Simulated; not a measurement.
# Ge2Si: geometry relaxation (part 1 of 2)

System: Ge2Si (6 atoms in the cell).
Method: DFT PBE, scalar-relativistic, plane waves, PAW.

The structure was made by swapping elements on the sites of another compound; it need not be a known phase. The run did not end well. It belongs to a series of runs on one base structure; here: cubic Laves (C15) type (Fd-3m, No. 227); cell x1, atoms moved at random (sigma 0.1 Å) and cell strained at random (1.5 %), then relaxed without symmetry.

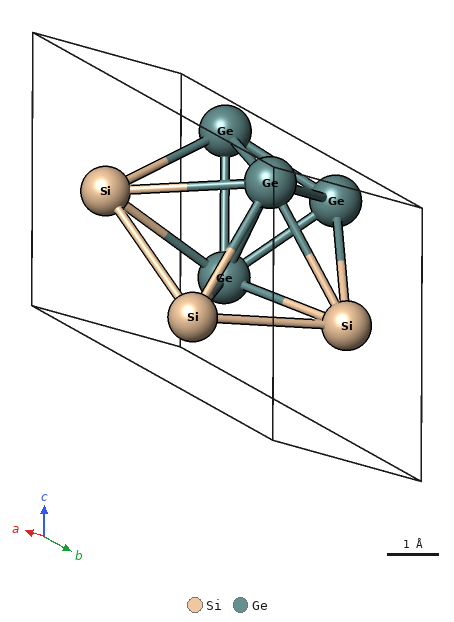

*The structure as given in the input (ball-and-stick view of the cell of the calculation, set on other vectors, seen at an oblique angle).*

## Input
```yaml
crystal:
  lattice:
    - [-0.0052395702, 3.8592202867, 3.9509866815]
    - [3.9310602076, -0.0519117553, 3.9976588665]
    - [3.8696908643, 3.8445231285, 0.009457588]
  atoms:
    - { symbol: Si, position: [0.4925929843, 0.505693556, 0.5089412524] }
    - { symbol: Si, position: [0.7320247829, 0.7501173977, 0.7584490312] }
    - { symbol: Ge, position: [0.159014045, 0.1340426003, 0.1065918548] }
    - { symbol: Ge, position: [0.6258581304, 0.0965963441, 0.1532535565] }
    - { symbol: Ge, position: [0.1349908784, 0.1242308612, 0.6018212661] }
    - { symbol: Ge, position: [0.1055191789, 0.6393192407, 0.120943039] }
basis:
  ecutwfc: 420
kpoints:
  mp_grid: { grid: [6, 6, 6] }
hamiltonian:
  xc: pbe
scf:
  occupations: { method: gaussian, width: 0.1 }
output:
  forces: true
  stress: true
  eigenvalues: true
relax:
  adjacent_minimum: "off"
  f_tol: 0.015
  max_steps: 120
  cell: { stress_tol: 0.15 }
```

Command:
```bash
dft run input.yaml --threads 1 --pin off --max-ram 2560MiB --backend cpu --events-out ev --progress --plain --runs-dir out
```

## Log
```
Engine: dft, x86_64-unknown-linux-gnu
Pseudopotentials: kind: paw
Pseudopotential: Si, paw, valence charge 4, recommended cutoff 420 eV (normal), Si.paw
Pseudopotential: Ge, paw, valence charge 14, recommended cutoff 420 eV (normal), Ge.paw
Functional definition: PBE
  parameter kappa = 0.804
  parameter beta = 0.06672455060314922
  exchange = pbe_x(kappa = kappa, mu = beta*pi^2/3)
  correlation = pbe_c(beta = beta)
Crystal: 6 atoms, lattice volume = 120.143 Å³
Basis set: ecut = 420 eV, 2339 PW (Γ), exchange–correlation on 80×80×80 points (8 copies of the dense FFT grid, shifted against one another)
Bands: 39, of which v1, the nominal top of the filled ones, is band 32 counted from 1 (31 counted from 0)
Symmetry: 1 space group operations
Space group: P1 (ITA 1), of the structure as read, at distance tolerance 4.9e-5 Å
k-points: 112 of 216 (time reversal used)
Non-local potential: Si, projectors of the file, l = 0: 2, l = 1: 2, l = 2: 2
Non-local potential: Ge, projectors of the file, l = 0: 2, l = 1: 2, l = 2: 3, l = 3: 1
PAW form: soft (Blöchl's): semilocal exchange-correlation on the pseudo side does not see the compensation charge
PAW one-centre angular grid: Si, 110 points (default); XC on 64 Gauss nodes
PAW one-centre angular grid: Ge, 590 points (default); XC on 64 Gauss nodes
Initial density: superposition of atomic densities (neutral atoms: chi_scale 0, normalization atom), corrected by the library's trained network
Initial wavefunctions: pseudopotential atomic-orbital guess
Functional: x = pbe(κ = 0.804, μ = 0.2195149727645171), c = pbe(β = 0.06672455060314922)
SCF iter   1: F=—  HF=-18447.409862 eV  |F-HF|=—  |Δ(HF+E_count)|=         —  Δρ=1.45e-3  dr2=3.68e-3  ethr=1.77e-3  ⟨swp⟩=6.2  Hψ=17046  notcnv=0
preconditioner: auto → Kerker (q_TF=auto, 2.456 Å⁻¹)  [metal: Δε(μ)=0.007 eV  Ē_g=19.420 eV  σ=0.100 eV  W_gap=0.04  n_scr=26 (ndim 8)  ℏωp=27.1 eV  f_vac=0.000  D(μ)=3.30/eV (n_scr^D=14)]
SCF iter   2: F=—  HF=-18447.408500 eV  |F-HF|=—  |Δ(HF+E_count)|=   1.36e-3  Δρ=8.20e-4  dr2=1.28e-3  ethr=5.75e-6  ⟨swp⟩=2.4  Hψ=8851  notcnv=0
SCF iter   3: F=—  HF=-18447.408715 eV  |F-HF|=—  |Δ(HF+E_count)|=   2.15e-4  Δρ=4.17e-4  dr2=1.09e-4  ethr=2.00e-6  ⟨swp⟩=2.0  Hψ=7794  notcnv=0
SCF iter   4: F=—  HF=-18447.408517 eV  |F-HF|=—  |Δ(HF+E_count)|=   1.98e-4  Δρ=1.34e-4  dr2=2.19e-5  ethr=1.70e-7  ⟨swp⟩=2.0  Hψ=7607  notcnv=0
SCF iter   5: F=—  HF=-18447.408506 eV  |F-HF|=—  |Δ(HF+E_count)|=   1.13e-5  Δρ=4.95e-5  dr2=2.71e-6  ethr=3.43e-8  ⟨swp⟩=2.0  Hψ=7770  notcnv=0
SCF iter   6: F=—  HF=-18447.408504 eV  |F-HF|=—  |Δ(HF+E_count)|=   2.07e-6  Δρ=1.38e-5  dr2=2.00e-7  ethr=4.24e-9  ⟨swp⟩=2.0  Hψ=7736  notcnv=0
SCF iter   7: F=-18447.408504 eV  HF=-18447.408504 eV  |F-HF|=9.66e-8  |Δ(HF+E_count)|=   4.72e-8  Δρ=7.19e-6  dr2=3.83e-8  ethr=1.56e-10  ⟨swp⟩=7.3  Hψ=16608  notcnv=0
SCF 1 converged in 7 iterations: F = -18447.408504 eV  dr2 = 3.83e-8
  greatest PAW one-centre occupation: 0.998 electrons in one spin orbital (limit 2), on the Ge atom at site 3 (counted from 0), in its partial waves of l = 2
relax step   1: F+E_penalty+E_count = -18447.40850364 eV  Δ(F+E_penalty+E_count) = +0.000e0 eV  max|allowed force component| = 6.100e-1 eV/Å  Δτ_max = 0.0000 Å  P = -1.004 GPa  Ω = 120.143 Å³  (7 SCF iters, dr2 threshold 1.00e-7 eV, accepted)
Crystal: 6 atoms, lattice volume = 115.255 Å³
Basis set: ecut = 420 eV, 2235 PW (Γ), exchange–correlation on 80×80×80 points (8 copies of the dense FFT grid, shifted against one another)
Initial density: handed on by an earlier stage of this run
Initial wavefunctions: those handed on with the density
iter 1 solved again at ethr=2.73e-5 eV; its pass at ethr=3.10e-3 eV (dr2=1.74e-2 eV) is discarded
SCF iter   1: F=—  HF=-18447.587399 eV  |F-HF|=—  |Δ(HF+E_count)|=         —  Δρ=4.20e-3  dr2=1.77e-2  ethr=2.73e-5  ⟨swp⟩=1.1  Hψ=21446  notcnv=0
preconditioner: auto → Kerker (q_TF=auto, 2.473 Å⁻¹)  [metal: Δε(μ)=0.004 eV  Ē_g=19.556 eV  σ=0.100 eV  W_gap=0.02  n_scr=26 (ndim 8)  ℏωp=27.7 eV  f_vac=0.000  D(μ)=2.92/eV (n_scr^D=14)]
SCF iter   2: F=—  HF=-18447.586063 eV  |F-HF|=—  |Δ(HF+E_count)|=   1.34e-3  Δρ=2.56e-3  dr2=7.21e-3  ethr=2.73e-5  ⟨swp⟩=1.0  Hψ=4368  notcnv=0
SCF iter   3: F=—  HF=-18447.585245 eV  |F-HF|=—  |Δ(HF+E_count)|=   8.18e-4  Δρ=3.54e-4  dr2=1.34e-4  ethr=1.13e-5  ⟨swp⟩=2.0  Hψ=5404  notcnv=0
SCF iter   4: F=—  HF=-18447.585226 eV  |F-HF|=—  |Δ(HF+E_count)|=   1.93e-5  Δρ=1.41e-4  dr2=2.62e-5  ethr=2.09e-7  ⟨swp⟩=2.0  Hψ=7936  notcnv=0
SCF iter   5: F=—  HF=-18447.585214 eV  |F-HF|=—  |Δ(HF+E_count)|=   1.13e-5  Δρ=4.12e-5  dr2=2.72e-6  ethr=4.09e-8  ⟨swp⟩=2.0  Hψ=7954  notcnv=0
SCF iter   6: F=-18447.585214 eV  HF=-18447.585214 eV  |F-HF|=4.24e-8  |Δ(HF+E_count)|=   1.89e-7  Δρ=1.00e-5  dr2=1.28e-7  ethr=9.37e-10  ⟨swp⟩=5.9  Hψ=16628  notcnv=0
SCF 2 converged in 6 iterations: F = -18447.585214 eV  dr2 = 1.28e-7
  greatest PAW one-centre occupation: 0.998 electrons in one spin orbital (limit 2), on the Ge atom at site 4 (counted from 0), in its partial waves of l = 2
relax step   2: F+E_penalty+E_count = -18447.58521423 eV  Δ(F+E_penalty+E_count) = -1.767e-1 eV  max|allowed force component| = 2.890e-1 eV/Å  Δτ_max = 0.1044 Å  P = +0.601 GPa  Ω = 115.255 Å³  energy of the carried Pulay correction = +8.367e-4 eV  (6 SCF iters, dr2 threshold 6.00e-7 eV, accepted)
Crystal: 6 atoms, lattice volume = 113.052 Å³
Basis set: ecut = 420 eV, 2203 PW (Γ), exchange–correlation on 80×80×80 points (8 copies of the dense FFT grid, shifted against one another)
iter 1 solved again at ethr=7.03e-5 eV; its pass at ethr=3.10e-3 eV (dr2=4.50e-2 eV) is discarded
SCF iter   1: F=—  HF=-18447.899388 eV  |F-HF|=—  |Δ(HF+E_count)|=         —  Δρ=6.79e-3  dr2=4.53e-2  ethr=7.03e-5  ⟨swp⟩=1.0  Hψ=22902  notcnv=0
preconditioner: auto → Kerker (q_TF=auto, 2.481 Å⁻¹)  [metal: Δε(μ)=0.001 eV  Ē_g=19.635 eV  σ=0.100 eV  W_gap=0.01  n_scr=26 (ndim 8)  ℏωp=27.9 eV  f_vac=0.000  D(μ)=2.57/eV (n_scr^D=14)]
SCF iter   2: F=—  HF=-18447.895089 eV  |F-HF|=—  |Δ(HF+E_count)|=   4.30e-3  Δρ=4.01e-3  dr2=1.67e-2  ethr=7.03e-5  ⟨swp⟩=1.0  Hψ=4368  notcnv=0
SCF iter   3: F=—  HF=-18447.892947 eV  |F-HF|=—  |Δ(HF+E_count)|=   2.14e-3  Δρ=5.26e-4  dr2=3.13e-4  ethr=2.61e-5  ⟨swp⟩=2.0  Hψ=5171  notcnv=0
SCF iter   4: F=—  HF=-18447.892902 eV  |F-HF|=—  |Δ(HF+E_count)|=   4.48e-5  Δρ=2.17e-4  dr2=6.59e-5  ethr=4.89e-7  ⟨swp⟩=2.0  Hψ=7964  notcnv=0
SCF iter   5: F=—  HF=-18447.892872 eV  |F-HF|=—  |Δ(HF+E_count)|=   3.03e-5  Δρ=7.29e-5  dr2=8.98e-6  ethr=1.03e-7  ⟨swp⟩=2.0  Hψ=7947  notcnv=0
SCF iter   6: F=-18447.892871 eV  HF=-18447.892871 eV  |F-HF|=5.43e-8  |Δ(HF+E_count)|=   9.59e-7  Δρ=1.49e-5  dr2=2.95e-7  ethr=9.37e-10  ⟨swp⟩=4.0  Hψ=17825  notcnv=0
SCF 3 converged in 6 iterations: F = -18447.892871 eV  dr2 = 2.95e-7
relax step   3: F+E_penalty+E_count = -18447.89287077 eV  Δ(F+E_penalty+E_count) = -3.077e-1 eV  max|allowed force component| = 7.534e-1 eV/Å  Δτ_max = 0.1953 Å  P = +0.900 GPa  Ω = 113.052 Å³  energy of the carried Pulay correction = +1.225e-3 eV  (6 SCF iters, dr2 threshold 6.00e-7 eV, accepted)
Crystal: 6 atoms, lattice volume = 111.700 Å³
Basis set: ecut = 420 eV, 2171 PW (Γ), exchange–correlation on 80×80×80 points (8 copies of the dense FFT grid, shifted against one another)
iter 1 solved again at ethr=1.11e-4 eV; its pass at ethr=3.10e-3 eV (dr2=7.13e-2 eV) is discarded
SCF iter   1: F=—  HF=-18448.274901 eV  |F-HF|=—  |Δ(HF+E_count)|=         —  Δρ=7.24e-3  dr2=7.19e-2  ethr=1.11e-4  ⟨swp⟩=1.0  Hψ=22432  notcnv=0
preconditioner: auto → Kerker (q_TF=auto, 2.486 Å⁻¹)  [metal: Δε(μ)=0.017 eV  Ē_g=19.701 eV  σ=0.100 eV  W_gap=0.10  n_scr=26 (ndim 8)  ℏωp=28.1 eV  f_vac=0.000  D(μ)=2.90/eV (n_scr^D=14)]
SCF iter   2: F=—  HF=-18448.265643 eV  |F-HF|=—  |Δ(HF+E_count)|=   9.26e-3  Δρ=4.21e-3  dr2=2.41e-2  ethr=1.11e-4  ⟨swp⟩=1.0  Hψ=4368  notcnv=0
SCF iter   3: F=—  HF=-18448.261475 eV  |F-HF|=—  |Δ(HF+E_count)|=   4.17e-3  Δρ=6.00e-4  dr2=3.85e-4  ethr=3.76e-5  ⟨swp⟩=2.0  Hψ=5159  notcnv=0
SCF iter   4: F=—  HF=-18448.261391 eV  |F-HF|=—  |Δ(HF+E_count)|=   8.37e-5  Δρ=2.29e-4  dr2=7.15e-5  ethr=6.02e-7  ⟨swp⟩=2.0  Hψ=7961  notcnv=0
SCF iter   5: F=—  HF=-18448.261357 eV  |F-HF|=—  |Δ(HF+E_count)|=   3.42e-5  Δρ=7.66e-5  dr2=9.91e-6  ethr=1.12e-7  ⟨swp⟩=2.0  Hψ=7949  notcnv=0
SCF iter   6: F=-18448.261356 eV  HF=-18448.261356 eV  |F-HF|=7.49e-8  |Δ(HF+E_count)|=   8.69e-7  Δρ=1.54e-5  dr2=3.66e-7  ethr=9.37e-10  ⟨swp⟩=4.1  Hψ=17973  notcnv=0
SCF 4 converged in 6 iterations: F = -18448.261356 eV  dr2 = 3.66e-7
  greatest PAW one-centre occupation: 0.998 electrons in one spin orbital (limit 2), on the Ge atom at site 5 (counted from 0), in its partial waves of l = 2
relax step   4: F+E_penalty+E_count = -18448.26135613 eV  Δ(F+E_penalty+E_count) = -3.685e-1 eV  max|allowed force component| = 7.922e-1 eV/Å  Δτ_max = 0.1932 Å  P = +0.703 GPa  Ω = 111.700 Å³  energy of the carried Pulay correction = +1.467e-3 eV  (6 SCF iters, dr2 threshold 6.00e-7 eV, accepted)
Crystal: 6 atoms, lattice volume = 111.554 Å³
Basis set: ecut = 420 eV, 2175 PW (Γ), exchange–correlation on 80×80×80 points (8 copies of the dense FFT grid, shifted against one another)
iter 1 solved again at ethr=1.51e-4 eV; its pass at ethr=3.10e-3 eV (dr2=9.66e-2 eV) is discarded
SCF iter   1: F=—  HF=-18448.574447 eV  |F-HF|=—  |Δ(HF+E_count)|=         —  Δρ=7.65e-3  dr2=9.75e-2  ethr=1.51e-4  ⟨swp⟩=1.0  Hψ=20146  notcnv=0
preconditioner: auto → Kerker (q_TF=auto, 2.487 Å⁻¹)  [metal: Δε(μ)=0.016 eV  Ē_g=19.735 eV  σ=0.100 eV  W_gap=0.09  n_scr=26 (ndim 8)  ℏωp=28.1 eV  f_vac=0.000  D(μ)=3.00/eV (n_scr^D=14)]
SCF iter   2: F=—  HF=-18448.560500 eV  |F-HF|=—  |Δ(HF+E_count)|=   1.39e-2  Δρ=4.46e-3  dr2=3.30e-2  ethr=1.51e-4  ⟨swp⟩=1.0  Hψ=4368  notcnv=0
SCF iter   3: F=—  HF=-18448.554074 eV  |F-HF|=—  |Δ(HF+E_count)|=   6.43e-3  Δρ=6.03e-4  dr2=3.30e-4  ethr=5.15e-5  ⟨swp⟩=2.0  Hψ=5321  notcnv=0
SCF iter   4: F=—  HF=-18448.554030 eV  |F-HF|=—  |Δ(HF+E_count)|=   4.39e-5  Δρ=2.33e-4  dr2=6.58e-5  ethr=5.16e-7  ⟨swp⟩=2.0  Hψ=7966  notcnv=0
SCF iter   5: F=—  HF=-18448.553994 eV  |F-HF|=—  |Δ(HF+E_count)|=   3.54e-5  Δρ=7.02e-5  dr2=7.19e-6  ethr=1.03e-7  ⟨swp⟩=2.0  Hψ=7960  notcnv=0
SCF iter   6: F=-18448.553993 eV  HF=-18448.553993 eV  |F-HF|=1.17e-7  |Δ(HF+E_count)|=   8.60e-7  Δρ=1.66e-5  dr2=3.93e-7  ethr=9.37e-10  ⟨swp⟩=4.1  Hψ=19912  notcnv=0
SCF 5 converged in 6 iterations: F = -18448.553993 eV  dr2 = 3.93e-7
relax step   5: F+E_penalty+E_count = -18448.55399325 eV  Δ(F+E_penalty+E_count) = -2.926e-1 eV  max|allowed force component| = 4.694e-1 eV/Å  Δτ_max = 0.1947 Å  P = +0.462 GPa  Ω = 111.554 Å³  energy of the carried Pulay correction = +1.494e-3 eV  (6 SCF iters, dr2 threshold 6.00e-7 eV, accepted)
Crystal: 6 atoms, lattice volume = 110.805 Å³
Basis set: ecut = 420 eV, 2155 PW (Γ), exchange–correlation on 80×80×80 points (8 copies of the dense FFT grid, shifted against one another)
iter 1 solved again at ethr=1.32e-4 eV; its pass at ethr=3.10e-3 eV (dr2=8.45e-2 eV) is discarded
SCF iter   1: F=—  HF=-18448.768452 eV  |F-HF|=—  |Δ(HF+E_count)|=         —  Δρ=7.43e-3  dr2=8.55e-2  ethr=1.32e-4  ⟨swp⟩=1.0  Hψ=22340  notcnv=0
preconditioner: auto → Kerker (q_TF=auto, 2.490 Å⁻¹)  [metal: Δε(μ)=0.020 eV  Ē_g=19.794 eV  σ=0.100 eV  W_gap=0.11  n_scr=26 (ndim 8)  ℏωp=28.2 eV  f_vac=0.000  D(μ)=2.48/eV (n_scr^D=14)]
SCF iter   2: F=—  HF=-18448.756192 eV  |F-HF|=—  |Δ(HF+E_count)|=   1.23e-2  Δρ=4.34e-3  dr2=2.93e-2  ethr=1.32e-4  ⟨swp⟩=1.0  Hψ=4370  notcnv=0
SCF iter   3: F=—  HF=-18448.750141 eV  |F-HF|=—  |Δ(HF+E_count)|=   6.05e-3  Δρ=5.62e-4  dr2=3.10e-4  ethr=4.58e-5  ⟨swp⟩=2.0  Hψ=5370  notcnv=0
SCF iter   4: F=—  HF=-18448.750079 eV  |F-HF|=—  |Δ(HF+E_count)|=   6.26e-5  Δρ=2.19e-4  dr2=5.19e-5  ethr=4.84e-7  ⟨swp⟩=2.0  Hψ=7964  notcnv=0
SCF iter   5: F=—  HF=-18448.750046 eV  |F-HF|=—  |Δ(HF+E_count)|=   3.30e-5  Δρ=7.44e-5  dr2=7.62e-6  ethr=8.10e-8  ⟨swp⟩=2.0  Hψ=7907  notcnv=0
SCF iter   6: F=-18448.750045 eV  HF=-18448.750045 eV  |F-HF|=1.18e-7  |Δ(HF+E_count)|=   6.12e-7  Δρ=1.31e-5  dr2=2.82e-7  ethr=9.37e-10  ⟨swp⟩=4.1  Hψ=19843  notcnv=0
SCF 6 converged in 6 iterations: F = -18448.750045 eV  dr2 = 2.82e-7
relax step   6: F+E_penalty+E_count = -18448.75004482 eV  Δ(F+E_penalty+E_count) = -1.961e-1 eV  max|allowed force component| = 3.407e-1 eV/Å  Δτ_max = 0.1950 Å  P = +1.009 GPa  Ω = 110.805 Å³  energy of the carried Pulay correction = +1.629e-3 eV  (6 SCF iters, dr2 threshold 6.00e-7 eV, accepted)
Crystal: 6 atoms, lattice volume = 111.642 Å³
Basis set: ecut = 420 eV, 2181 PW (Γ), exchange–correlation on 80×80×80 points (8 copies of the dense FFT grid, shifted against one another)
iter 1 solved again at ethr=7.53e-5 eV; its pass at ethr=3.10e-3 eV (dr2=4.82e-2 eV) is discarded
SCF iter   1: F=—  HF=-18448.975012 eV  |F-HF|=—  |Δ(HF+E_count)|=         —  Δρ=7.51e-3  dr2=4.83e-2  ethr=7.53e-5  ⟨swp⟩=1.0  Hψ=22620  notcnv=0
preconditioner: auto → Kerker (q_TF=auto, 2.487 Å⁻¹)  [metal: Δε(μ)=0.020 eV  Ē_g=19.826 eV  σ=0.100 eV  W_gap=0.11  n_scr=26 (ndim 8)  ℏωp=28.1 eV  f_vac=0.000  D(μ)=2.24/eV (n_scr^D=14)]
SCF iter   2: F=—  HF=-18448.970929 eV  |F-HF|=—  |Δ(HF+E_count)|=   4.08e-3  Δρ=4.49e-3  dr2=1.91e-2  ethr=7.53e-5  ⟨swp⟩=1.0  Hψ=4368  notcnv=0
SCF iter   3: F=—  HF=-18448.968395 eV  |F-HF|=—  |Δ(HF+E_count)|=   2.53e-3  Δρ=4.74e-4  dr2=2.23e-4  ethr=2.99e-5  ⟨swp⟩=2.0  Hψ=5171  notcnv=0
SCF iter   4: F=—  HF=-18448.968393 eV  |F-HF|=—  |Δ(HF+E_count)|=   1.58e-6  Δρ=1.96e-4  dr2=4.46e-5  ethr=3.49e-7  ⟨swp⟩=2.0  Hψ=7962  notcnv=0
SCF iter   5: F=—  HF=-18448.968358 eV  |F-HF|=—  |Δ(HF+E_count)|=   3.51e-5  Δρ=7.31e-5  dr2=9.47e-6  ethr=6.96e-8  ⟨swp⟩=2.0  Hψ=7949  notcnv=0
SCF iter   6: F=-18448.968357 eV  HF=-18448.968357 eV  |F-HF|=1.31e-7  |Δ(HF+E_count)|=   9.56e-7  Δρ=1.70e-5  dr2=5.04e-7  ethr=9.37e-10  ⟨swp⟩=4.2  Hψ=19625  notcnv=0
SCF 7 converged in 6 iterations: F = -18448.968357 eV  dr2 = 5.04e-7
relax step   7: F+E_penalty+E_count = -18448.96835702 eV  Δ(F+E_penalty+E_count) = -2.183e-1 eV  max|allowed force component| = 4.227e-1 eV/Å  Δτ_max = 0.2000 Å  P = -0.056 GPa  Ω = 111.642 Å³  energy of the carried Pulay correction = +1.478e-3 eV  (6 SCF iters, dr2 threshold 6.00e-7 eV, accepted)
Crystal: 6 atoms, lattice volume = 111.049 Å³
Basis set: ecut = 420 eV, 2177 PW (Γ), exchange–correlation on 80×80×80 points (8 copies of the dense FFT grid, shifted against one another)
iter 1 solved again at ethr=7.51e-5 eV; its pass at ethr=3.10e-3 eV (dr2=4.81e-2 eV) is discarded
```

Time and hardware: the PBE cell relaxation behind this (6 atoms in its input) was stopped at its time limit after 3.1 min of wall time on one thread of Intel Xeon 6975P-C (Granite Rapids), with a peak memory of 0.66 GiB. The host was shared, so the time is rough. The program was a development build.
